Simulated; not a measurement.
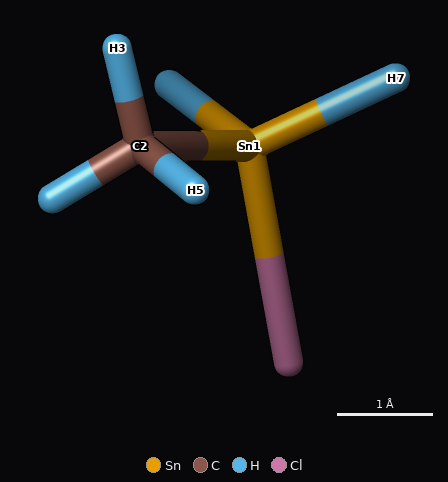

Figure 1. The input geometry (stick view, seen at a tilt; atoms are numbered from 1 in the order of the input). Sticks mark near contacts. Bond lengths as drawn: Cl–Sn 2.37 Å, C–H 1.09 Å, C–Sn 2.15 Å and H–Sn 1.70 Å.

# Molecular dynamics, with input and output: CH5ClSn (part 1 of 3)

System: CH5ClSn.
Method: RHF/def2-SVP.

It belongs to a series of runs on one base structure; here: dynamics from the start. Figures and captions count atoms from 1; the log counts them from 0 in places.

**The program's output**
```
Engine: dft, x86_64-unknown-linux-gnu
Functional definition: HF
  exchange = exact_x
  correlation = 0
973 factors; integrals over basis functions are off by at most 3.0e-4 eV
mean field evaluation 1: about -19412.9758 eV, gradient 2.3e1 eV
mean field evaluation 2: about -19413.0513 eV, gradient 2.4e1 eV
mean field evaluation 4: about -19414.7783 eV, gradient 1.9e0 eV
mean field evaluation 8: about -19414.7977 eV, gradient 1.1e-1 eV
mean field -19414.79780318 eV, -713.4806594441 hartree, gradient 4.8e-5 eV, S^2 0.000000; 0 other end points of the search recorded, 0 dependent functions left out
the calculation of the forces begins
reference -19414.79780318 eV, -713.4806594441 hartree; 25, 25 occupied and 58, 58 virtual orbitals, 973 factors
md step     0: t =     0.00 fs  T =   700.0 K  F+E_penalty+E_count = -19414.79780318 eV  E_kin = 0.542892 eV  conserved = -19414.25491118 eV  (33 SCF iters)
these checks for a lower state are left out or cut short: starts, cluster_reference, orbital_swaps, neighbouring_geometries, increment
973 factors; integrals over basis functions are off by at most 3.0e-4 eV
mean field evaluation 16: about -19414.7868 eV, gradient 4.5e-4 eV
mean field -19414.78679305 eV, -713.4802548294 hartree, gradient 5.5e-5 eV, S^2 0.000000; 0 other end points of the search recorded, 0 dependent functions left out
the calculation of the forces begins
reference -19414.78679305 eV, -713.4802548294 hartree; 25, 25 occupied and 58, 58 virtual orbitals, 973 factors
md step     1: t =     0.50 fs  T =   685.8 K  F+E_penalty+E_count = -19414.78679305 eV  E_kin = 0.531865 eV  conserved = -19414.25492758 eV  (32 SCF iters)
[... from here on the SCF iterations and repeated set-up lines of each step are left out, up to the last step ...]
md step     2: t =     1.00 fs  T =   645.1 K  F+E_penalty+E_count = -19414.75511475 eV  E_kin = 0.500279 eV  conserved = -19414.25483562 eV  (32 SCF iters)
md step     3: t =     1.50 fs  T =   583.9 K  F+E_penalty+E_count = -19414.70780327 eV  E_kin = 0.452873 eV  conserved = -19414.25492999 eV  (33 SCF iters)
md step     4: t =     2.00 fs  T =   514.9 K  F+E_penalty+E_count = -19414.65421645 eV  E_kin = 0.399339 eV  conserved = -19414.25487753 eV  (32 SCF iters)
md step     5: t =     2.50 fs  T =   453.0 K  F+E_penalty+E_count = -19414.60616441 eV  E_kin = 0.351295 eV  conserved = -19414.25486971 eV  (32 SCF iters)
md step     6: t =     3.00 fs  T =   412.0 K  F+E_penalty+E_count = -19414.57443179 eV  E_kin = 0.319519 eV  conserved = -19414.25491304 eV  (32 SCF iters)
md step     7: t =     3.50 fs  T =   399.8 K  F+E_penalty+E_count = -19414.56493389 eV  E_kin = 0.310032 eV  conserved = -19414.25490182 eV  (25 SCF iters)
md step     8: t =     4.00 fs  T =   415.0 K  F+E_penalty+E_count = -19414.57674158 eV  E_kin = 0.321840 eV  conserved = -19414.25490115 eV  (33 SCF iters)
md step     9: t =     4.50 fs  T =   448.5 K  F+E_penalty+E_count = -19414.60272302 eV  E_kin = 0.347867 eV  conserved = -19414.25485644 eV  (32 SCF iters)
md step    10: t =     5.00 fs  T =   486.9 K  F+E_penalty+E_count = -19414.63248251 eV  E_kin = 0.377593 eV  conserved = -19414.25488977 eV  (33 SCF iters)
md step    11: t =     5.50 fs  T =   517.3 K  F+E_penalty+E_count = -19414.65612952 eV  E_kin = 0.401233 eV  conserved = -19414.25489629 eV  (32 SCF iters)
md step    12: t =     6.00 fs  T =   531.3 K  F+E_penalty+E_count = -19414.66684956 eV  E_kin = 0.412041 eV  conserved = -19414.25480853 eV  (32 SCF iters)
md step    13: t =     6.50 fs  T =   524.8 K  F+E_penalty+E_count = -19414.66185716 eV  E_kin = 0.406978 eV  conserved = -19414.25487927 eV  (31 SCF iters)
md step    14: t =     7.00 fs  T =   499.2 K  F+E_penalty+E_count = -19414.64202750 eV  E_kin = 0.387132 eV  conserved = -19414.25489564 eV  (31 SCF iters)
md step    15: t =     7.50 fs  T =   459.0 K  F+E_penalty+E_count = -19414.61076548 eV  E_kin = 0.355955 eV  conserved = -19414.25481063 eV  (33 SCF iters)
md step    16: t =     8.00 fs  T =   410.0 K  F+E_penalty+E_count = -19414.57284897 eV  E_kin = 0.317972 eV  conserved = -19414.25487658 eV  (32 SCF iters)
md step    17: t =     8.50 fs  T =   359.1 K  F+E_penalty+E_count = -19414.53340638 eV  E_kin = 0.278519 eV  conserved = -19414.25488753 eV  (32 SCF iters)
md step    18: t =     9.00 fs  T =   312.5 K  F+E_penalty+E_count = -19414.49721419 eV  E_kin = 0.242382 eV  conserved = -19414.25483176 eV  (25 SCF iters)
md step    19: t =     9.50 fs  T =   275.2 K  F+E_penalty+E_count = -19414.46829831 eV  E_kin = 0.213432 eV  conserved = -19414.25486661 eV  (26 SCF iters)
md step    20: t =    10.00 fs  T =   251.0 K  F+E_penalty+E_count = -19414.44957135 eV  E_kin = 0.194701 eV  conserved = -19414.25487013 eV  (25 SCF iters)
md step    21: t =    10.50 fs  T =   242.2 K  F+E_penalty+E_count = -19414.44268164 eV  E_kin = 0.187821 eV  conserved = -19414.25486093 eV  (34 SCF iters)
md step    22: t =    11.00 fs  T =   249.0 K  F+E_penalty+E_count = -19414.44796307 eV  E_kin = 0.193108 eV  conserved = -19414.25485488 eV  (24 SCF iters)
md step    23: t =    11.50 fs  T =   270.0 K  F+E_penalty+E_count = -19414.46427918 eV  E_kin = 0.209427 eV  conserved = -19414.25485204 eV  (33 SCF iters)
md step    24: t =    12.00 fs  T =   301.9 K  F+E_penalty+E_count = -19414.48905513 eV  E_kin = 0.234163 eV  conserved = -19414.25489211 eV  (33 SCF iters)
md step    25: t =    12.50 fs  T =   339.8 K  F+E_penalty+E_count = -19414.51840569 eV  E_kin = 0.263560 eV  conserved = -19414.25484543 eV  (32 SCF iters)
md step    26: t =    13.00 fs  T =   377.1 K  F+E_penalty+E_count = -19414.54727491 eV  E_kin = 0.292437 eV  conserved = -19414.25483788 eV  (32 SCF iters)
md step    27: t =    13.50 fs  T =   406.2 K  F+E_penalty+E_count = -19414.56993331 eV  E_kin = 0.315017 eV  conserved = -19414.25491601 eV  (32 SCF iters)
md step    28: t =    14.00 fs  T =   420.2 K  F+E_penalty+E_count = -19414.58076332 eV  E_kin = 0.325922 eV  conserved = -19414.25484091 eV  (33 SCF iters)
md step    29: t =    14.50 fs  T =   413.2 K  F+E_penalty+E_count = -19414.57533152 eV  E_kin = 0.320498 eV  conserved = -19414.25483350 eV  (32 SCF iters)
md step    30: t =    15.00 fs  T =   382.8 K  F+E_penalty+E_count = -19414.55179773 eV  E_kin = 0.296872 eV  conserved = -19414.25492572 eV  (33 SCF iters)
md step    31: t =    15.50 fs  T =   331.8 K  F+E_penalty+E_count = -19414.51215924 eV  E_kin = 0.257305 eV  conserved = -19414.25485390 eV  (32 SCF iters)
md step    32: t =    16.00 fs  T =   268.2 K  F+E_penalty+E_count = -19414.46282841 eV  E_kin = 0.207973 eV  conserved = -19414.25485515 eV  (32 SCF iters)
md step    33: t =    16.50 fs  T =   204.8 K  F+E_penalty+E_count = -19414.41379084 eV  E_kin = 0.158868 eV  conserved = -19414.25492252 eV  (25 SCF iters)
md step    34: t =    17.00 fs  T =   156.2 K  F+E_penalty+E_count = -19414.37600481 eV  E_kin = 0.121116 eV  conserved = -19414.25488875 eV  (25 SCF iters)
md step    35: t =    17.50 fs  T =   132.9 K  F+E_penalty+E_count = -19414.35799682 eV  E_kin = 0.103106 eV  conserved = -19414.25489055 eV  (25 SCF iters)
md step    36: t =    18.00 fs  T =   139.2 K  F+E_penalty+E_count = -19414.36287715 eV  E_kin = 0.107990 eV  conserved = -19414.25488679 eV  (24 SCF iters)
md step    37: t =    18.50 fs  T =   170.9 K  F+E_penalty+E_count = -19414.38742877 eV  E_kin = 0.132524 eV  conserved = -19414.25490450 eV  (25 SCF iters)
md step    38: t =    19.00 fs  T =   217.9 K  F+E_penalty+E_count = -19414.42387830 eV  E_kin = 0.168983 eV  conserved = -19414.25489534 eV  (25 SCF iters)
md step    39: t =    19.50 fs  T =   268.2 K  F+E_penalty+E_count = -19414.46286612 eV  E_kin = 0.208039 eV  conserved = -19414.25482675 eV  (33 SCF iters)
md step    40: t =    20.00 fs  T =   311.2 K  F+E_penalty+E_count = -19414.49627892 eV  E_kin = 0.241385 eV  conserved = -19414.25489420 eV  (33 SCF iters)
md step    41: t =    20.50 fs  T =   340.5 K  F+E_penalty+E_count = -19414.51894342 eV  E_kin = 0.264055 eV  conserved = -19414.25488850 eV  (33 SCF iters)
md step    42: t =    21.00 fs  T =   353.3 K  F+E_penalty+E_count = -19414.52884551 eV  E_kin = 0.274040 eV  conserved = -19414.25480561 eV  (32 SCF iters)
md step    43: t =    21.50 fs  T =   350.3 K  F+E_penalty+E_count = -19414.52658512 eV  E_kin = 0.271694 eV  conserved = -19414.25489080 eV  (32 SCF iters)
md step    44: t =    22.00 fs  T =   334.8 K  F+E_penalty+E_count = -19414.51452633 eV  E_kin = 0.259640 eV  conserved = -19414.25488675 eV  (34 SCF iters)
md step    45: t =    22.50 fs  T =   311.0 K  F+E_penalty+E_count = -19414.49601439 eV  E_kin = 0.241197 eV  conserved = -19414.25481751 eV  (32 SCF iters)
md step    46: t =    23.00 fs  T =   283.6 K  F+E_penalty+E_count = -19414.47483171 eV  E_kin = 0.219951 eV  conserved = -19414.25488027 eV  (32 SCF iters)
md step    47: t =    23.50 fs  T =   257.7 K  F+E_penalty+E_count = -19414.45471110 eV  E_kin = 0.199834 eV  conserved = -19414.25487691 eV  (33 SCF iters)
md step    48: t =    24.00 fs  T =   237.5 K  F+E_penalty+E_count = -19414.43904013 eV  E_kin = 0.184198 eV  conserved = -19414.25484224 eV  (33 SCF iters)
md step    49: t =    24.50 fs  T =   226.6 K  F+E_penalty+E_count = -19414.43063297 eV  E_kin = 0.175769 eV  conserved = -19414.25486394 eV  (33 SCF iters)
md step    50: t =    25.00 fs  T =   227.6 K  F+E_penalty+E_count = -19414.43139319 eV  E_kin = 0.176529 eV  conserved = -19414.25486430 eV  (25 SCF iters)
md step    51: t =    25.50 fs  T =   241.5 K  F+E_penalty+E_count = -19414.44213974 eV  E_kin = 0.187267 eV  conserved = -19414.25487294 eV  (24 SCF iters)
md step    52: t =    26.00 fs  T =   267.7 K  F+E_penalty+E_count = -19414.46246698 eV  E_kin = 0.207619 eV  conserved = -19414.25484815 eV  (25 SCF iters)
md step    53: t =    26.50 fs  T =   303.9 K  F+E_penalty+E_count = -19414.49055456 eV  E_kin = 0.235701 eV  conserved = -19414.25485337 eV  (26 SCF iters)
md step    54: t =    27.00 fs  T =   346.0 K  F+E_penalty+E_count = -19414.52325630 eV  E_kin = 0.268355 eV  conserved = -19414.25490139 eV  (26 SCF iters)
md step    55: t =    27.50 fs  T =   388.8 K  F+E_penalty+E_count = -19414.55635122 eV  E_kin = 0.301515 eV  conserved = -19414.25483641 eV  (26 SCF iters)
md step    56: t =    28.00 fs  T =   425.7 K  F+E_penalty+E_count = -19414.58498132 eV  E_kin = 0.330135 eV  conserved = -19414.25484631 eV  (25 SCF iters)
md step    57: t =    28.50 fs  T =   450.8 K  F+E_penalty+E_count = -19414.60451789 eV  E_kin = 0.349600 eV  conserved = -19414.25491795 eV  (33 SCF iters)
md step    58: t =    29.00 fs  T =   460.1 K  F+E_penalty+E_count = -19414.61163333 eV  E_kin = 0.356797 eV  conserved = -19414.25483617 eV  (33 SCF iters)
md step    59: t =    29.50 fs  T =   452.0 K  F+E_penalty+E_count = -19414.60542634 eV  E_kin = 0.350575 eV  conserved = -19414.25485119 eV  (33 SCF iters)
md step    60: t =    30.00 fs  T =   429.7 K  F+E_penalty+E_count = -19414.58821508 eV  E_kin = 0.333295 eV  conserved = -19414.25492019 eV  (32 SCF iters)
md step    61: t =    30.50 fs  T =   400.4 K  F+E_penalty+E_count = -19414.56538500 eV  E_kin = 0.310525 eV  conserved = -19414.25486041 eV  (25 SCF iters)
md step    62: t =    31.00 fs  T =   373.0 K  F+E_penalty+E_count = -19414.54416185 eV  E_kin = 0.289288 eV  conserved = -19414.25487382 eV  (26 SCF iters)
md step    63: t =    31.50 fs  T =   356.4 K  F+E_penalty+E_count = -19414.53134349 eV  E_kin = 0.276441 eV  conserved = -19414.25490245 eV  (25 SCF iters)
md step    64: t =    32.00 fs  T =   356.0 K  F+E_penalty+E_count = -19414.53097135 eV  E_kin = 0.276079 eV  conserved = -19414.25489271 eV  (26 SCF iters)
md step    65: t =    32.50 fs  T =   371.8 K  F+E_penalty+E_count = -19414.54325776 eV  E_kin = 0.288370 eV  conserved = -19414.25488783 eV  (26 SCF iters)
md step    66: t =    33.00 fs  T =   399.8 K  F+E_penalty+E_count = -19414.56492969 eV  E_kin = 0.310073 eV  conserved = -19414.25485701 eV  (33 SCF iters)
md step    67: t =    33.50 fs  T =   433.1 K  F+E_penalty+E_count = -19414.59082273 eV  E_kin = 0.335921 eV  conserved = -19414.25490206 eV  (33 SCF iters)
md step    68: t =    34.00 fs  T =   465.3 K  F+E_penalty+E_count = -19414.61578352 eV  E_kin = 0.360901 eV  conserved = -19414.25488252 eV  (34 SCF iters)
md step    69: t =    34.50 fs  T =   491.2 K  F+E_penalty+E_count = -19414.63576279 eV  E_kin = 0.380942 eV  conserved = -19414.25482083 eV  (33 SCF iters)
md step    70: t =    35.00 fs  T =   507.1 K  F+E_penalty+E_count = -19414.64817775 eV  E_kin = 0.393275 eV  conserved = -19414.25490243 eV  (33 SCF iters)
md step    71: t =    35.50 fs  T =   511.8 K  F+E_penalty+E_count = -19414.65178027 eV  E_kin = 0.396899 eV  conserved = -19414.25488093 eV  (32 SCF iters)
md step    72: t =    36.00 fs  T =   504.9 K  F+E_penalty+E_count = -19414.64636649 eV  E_kin = 0.391549 eV  conserved = -19414.25481736 eV  (33 SCF iters)
md step    73: t =    36.50 fs  T =   487.1 K  F+E_penalty+E_count = -19414.63265986 eV  E_kin = 0.377766 eV  conserved = -19414.25489404 eV  (33 SCF iters)
md step    74: t =    37.00 fs  T =   460.8 K  F+E_penalty+E_count = -19414.61223118 eV  E_kin = 0.357355 eV  conserved = -19414.25487577 eV  (32 SCF iters)
md step    75: t =    37.50 fs  T =   428.9 K  F+E_penalty+E_count = -19414.58745699 eV  E_kin = 0.332625 eV  conserved = -19414.25483170 eV  (33 SCF iters)
md step    76: t =    38.00 fs  T =   395.2 K  F+E_penalty+E_count = -19414.56137858 eV  E_kin = 0.306502 eV  conserved = -19414.25487673 eV  (33 SCF iters)
md step    77: t =    38.50 fs  T =   364.2 K  F+E_penalty+E_count = -19414.53731233 eV  E_kin = 0.282443 eV  conserved = -19414.25486935 eV  (32 SCF iters)
md step    78: t =    39.00 fs  T =   339.9 K  F+E_penalty+E_count = -19414.51847525 eV  E_kin = 0.263617 eV  conserved = -19414.25485802 eV  (25 SCF iters)
md step    79: t =    39.50 fs  T =   325.8 K  F+E_penalty+E_count = -19414.50754916 eV  E_kin = 0.252692 eV  conserved = -19414.25485760 eV  (26 SCF iters)
md step    80: t =    40.00 fs  T =   324.0 K  F+E_penalty+E_count = -19414.50616927 eV  E_kin = 0.251306 eV  conserved = -19414.25486363 eV  (25 SCF iters)
md step    81: t =    40.50 fs  T =   335.0 K  F+E_penalty+E_count = -19414.51466124 eV  E_kin = 0.259775 eV  conserved = -19414.25488665 eV  (25 SCF iters)
md step    82: t =    41.00 fs  T =   357.2 K  F+E_penalty+E_count = -19414.53188758 eV  E_kin = 0.277048 eV  conserved = -19414.25483994 eV  (25 SCF iters)
md step    83: t =    41.50 fs  T =   387.3 K  F+E_penalty+E_count = -19414.55521748 eV  E_kin = 0.300359 eV  conserved = -19414.25485844 eV  (25 SCF iters)
md step    84: t =    42.00 fs  T =   420.3 K  F+E_penalty+E_count = -19414.58088733 eV  E_kin = 0.325979 eV  conserved = -19414.25490812 eV  (26 SCF iters)
md step    85: t =    42.50 fs  T =   451.0 K  F+E_penalty+E_count = -19414.60457887 eV  E_kin = 0.349749 eV  conserved = -19414.25482972 eV  (26 SCF iters)
md step    86: t =    43.00 fs  T =   473.7 K  F+E_penalty+E_count = -19414.62221430 eV  E_kin = 0.367358 eV  conserved = -19414.25485653 eV  (33 SCF iters)
md step    87: t =    43.50 fs  T =   484.8 K  F+E_penalty+E_count = -19414.63093156 eV  E_kin = 0.376015 eV  conserved = -19414.25491655 eV  (33 SCF iters)
md step    88: t =    44.00 fs  T =   483.5 K  F+E_penalty+E_count = -19414.62984170 eV  E_kin = 0.375004 eV  conserved = -19414.25483817 eV  (33 SCF iters)
md step    89: t =    44.50 fs  T =   471.3 K  F+E_penalty+E_count = -19414.62035079 eV  E_kin = 0.365486 eV  conserved = -19414.25486450 eV  (32 SCF iters)
md step    90: t =    45.00 fs  T =   452.3 K  F+E_penalty+E_count = -19414.60569889 eV  E_kin = 0.350789 eV  conserved = -19414.25491008 eV  (33 SCF iters)
md step    91: t =    45.50 fs  T =   431.9 K  F+E_penalty+E_count = -19414.58979249 eV  E_kin = 0.334926 eV  conserved = -19414.25486671 eV  (34 SCF iters)
md step    92: t =    46.00 fs  T =   414.0 K  F+E_penalty+E_count = -19414.57593679 eV  E_kin = 0.321062 eV  conserved = -19414.25487524 eV  (32 SCF iters)
md step    93: t =    46.50 fs  T =   401.0 K  F+E_penalty+E_count = -19414.56585146 eV  E_kin = 0.310968 eV  conserved = -19414.25488390 eV  (33 SCF iters)
md step    94: t =    47.00 fs  T =   392.9 K  F+E_penalty+E_count = -19414.55958774 eV  E_kin = 0.304695 eV  conserved = -19414.25489258 eV  (32 SCF iters)
md step    95: t =    47.50 fs  T =   388.6 K  F+E_penalty+E_count = -19414.55626481 eV  E_kin = 0.301390 eV  conserved = -19414.25487526 eV  (32 SCF iters)
md step    96: t =    48.00 fs  T =   386.7 K  F+E_penalty+E_count = -19414.55476866 eV  E_kin = 0.299918 eV  conserved = -19414.25485083 eV  (31 SCF iters)
md step    97: t =    48.50 fs  T =   385.9 K  F+E_penalty+E_count = -19414.55415981 eV  E_kin = 0.299256 eV  conserved = -19414.25490413 eV  (32 SCF iters)
md step    98: t =    49.00 fs  T =   385.2 K  F+E_penalty+E_count = -19414.55362730 eV  E_kin = 0.298754 eV  conserved = -19414.25487343 eV  (33 SCF iters)
md step    99: t =    49.50 fs  T =   383.4 K  F+E_penalty+E_count = -19414.55214938 eV  E_kin = 0.297313 eV  conserved = -19414.25483596 eV  (33 SCF iters)
md step   100: t =    50.00 fs  T =   378.4 K  F+E_penalty+E_count = -19414.54840748 eV  E_kin = 0.293505 eV  conserved = -19414.25490228 eV  (33 SCF iters)
md step   101: t =    50.50 fs  T =   369.0 K  F+E_penalty+E_count = -19414.54101969 eV  E_kin = 0.286150 eV  conserved = -19414.25487010 eV  (33 SCF iters)
md step   102: t =    51.00 fs  T =   353.5 K  F+E_penalty+E_count = -19414.52901657 eV  E_kin = 0.274181 eV  conserved = -19414.25483568 eV  (33 SCF iters)
md step   103: t =    51.50 fs  T =   331.9 K  F+E_penalty+E_count = -19414.51231924 eV  E_kin = 0.257433 eV  conserved = -19414.25488603 eV  (33 SCF iters)
md step   104: t =    52.00 fs  T =   305.6 K  F+E_penalty+E_count = -19414.49191487 eV  E_kin = 0.237049 eV  conserved = -19414.25486637 eV  (26 SCF iters)
md step   105: t =    52.50 fs  T =   277.1 K  F+E_penalty+E_count = -19414.46979391 eV  E_kin = 0.214944 eV  conserved = -19414.25484970 eV  (26 SCF iters)
md step   106: t =    53.00 fs  T =   249.8 K  F+E_penalty+E_count = -19414.44859231 eV  E_kin = 0.193725 eV  conserved = -19414.25486719 eV  (26 SCF iters)
md step   107: t =    53.50 fs  T =   227.1 K  F+E_penalty+E_count = -19414.43101727 eV  E_kin = 0.176151 eV  conserved = -19414.25486651 eV  (26 SCF iters)
md step   108: t =    54.00 fs  T =   212.1 K  F+E_penalty+E_count = -19414.41938288 eV  E_kin = 0.164512 eV  conserved = -19414.25487128 eV  (26 SCF iters)
md step   109: t =    54.50 fs  T =   206.7 K  F+E_penalty+E_count = -19414.41518385 eV  E_kin = 0.160335 eV  conserved = -19414.25484866 eV  (25 SCF iters)
md step   110: t =    55.00 fs  T =   211.3 K  F+E_penalty+E_count = -19414.41876850 eV  E_kin = 0.163902 eV  conserved = -19414.25486646 eV  (26 SCF iters)
md step   111: t =    55.50 fs  T =   224.9 K  F+E_penalty+E_count = -19414.42932455 eV  E_kin = 0.174435 eV  conserved = -19414.25488998 eV  (26 SCF iters)
md step   112: t =    56.00 fs  T =   245.2 K  F+E_penalty+E_count = -19414.44500130 eV  E_kin = 0.190167 eV  conserved = -19414.25483450 eV  (26 SCF iters)
md step   113: t =    56.50 fs  T =   268.6 K  F+E_penalty+E_count = -19414.46319767 eV  E_kin = 0.208332 eV  conserved = -19414.25486591 eV  (32 SCF iters)
md step   114: t =    57.00 fs  T =   291.6 K  F+E_penalty+E_count = -19414.48106890 eV  E_kin = 0.226169 eV  conserved = -19414.25490035 eV  (34 SCF iters)
md step   115: t =    57.50 fs  T =   311.0 K  F+E_penalty+E_count = -19414.49602083 eV  E_kin = 0.241187 eV  conserved = -19414.25483359 eV  (33 SCF iters)
md step   116: t =    58.00 fs  T =   324.0 K  F+E_penalty+E_count = -19414.50613831 eV  E_kin = 0.251270 eV  conserved = -19414.25486789 eV  (33 SCF iters)
md step   117: t =    58.50 fs  T =   329.4 K  F+E_penalty+E_count = -19414.51037168 eV  E_kin = 0.255471 eV  conserved = -19414.25490024 eV  (33 SCF iters)
md step   118: t =    59.00 fs  T =   326.9 K  F+E_penalty+E_count = -19414.50840173 eV  E_kin = 0.253551 eV  conserved = -19414.25485096 eV  (33 SCF iters)
md step   119: t =    59.50 fs  T =   316.5 K  F+E_penalty+E_count = -19414.50037045 eV  E_kin = 0.245499 eV  conserved = -19414.25487125 eV  (33 SCF iters)
md step   120: t =    60.00 fs  T =   298.7 K  F+E_penalty+E_count = -19414.48656204 eV  E_kin = 0.231675 eV  conserved = -19414.25488733 eV  (32 SCF iters)
md step   121: t =    60.50 fs  T =   274.1 K  F+E_penalty+E_count = -19414.46744406 eV  E_kin = 0.212567 eV  conserved = -19414.25487688 eV  (33 SCF iters)
md step   122: t =    61.00 fs  T =   244.1 K  F+E_penalty+E_count = -19414.44415927 eV  E_kin = 0.189287 eV  conserved = -19414.25487192 eV  (33 SCF iters)
md step   123: t =    61.50 fs  T =   211.6 K  F+E_penalty+E_count = -19414.41896842 eV  E_kin = 0.164100 eV  conserved = -19414.25486871 eV  (32 SCF iters)
md step   124: t =    62.00 fs  T =   181.1 K  F+E_penalty+E_count = -19414.39537341 eV  E_kin = 0.140473 eV  conserved = -19414.25490010 eV  (31 SCF iters)
md step   125: t =    62.50 fs  T =   158.1 K  F+E_penalty+E_count = -19414.37751329 eV  E_kin = 0.122639 eV  conserved = -19414.25487463 eV  (25 SCF iters)
md step   126: t =    63.00 fs  T =   146.9 K  F+E_penalty+E_count = -19414.36881513 eV  E_kin = 0.113957 eV  conserved = -19414.25485828 eV  (26 SCF iters)
md step   127: t =    63.50 fs  T =   149.3 K  F+E_penalty+E_count = -19414.37066452 eV  E_kin = 0.115754 eV  conserved = -19414.25491063 eV  (25 SCF iters)
```

The run behind this (8 atoms in its input) needed 5 min on one thread of Intel Xeon 6975P-C (Granite Rapids), with a peak memory of 0.17 GiB. Command: `dft run input.yaml --threads 1 --pin off --max-ram 2048MiB --backend cpu --events-out ev --progress --plain --runs-dir out`. The host was shared with other jobs. The program was a development build.
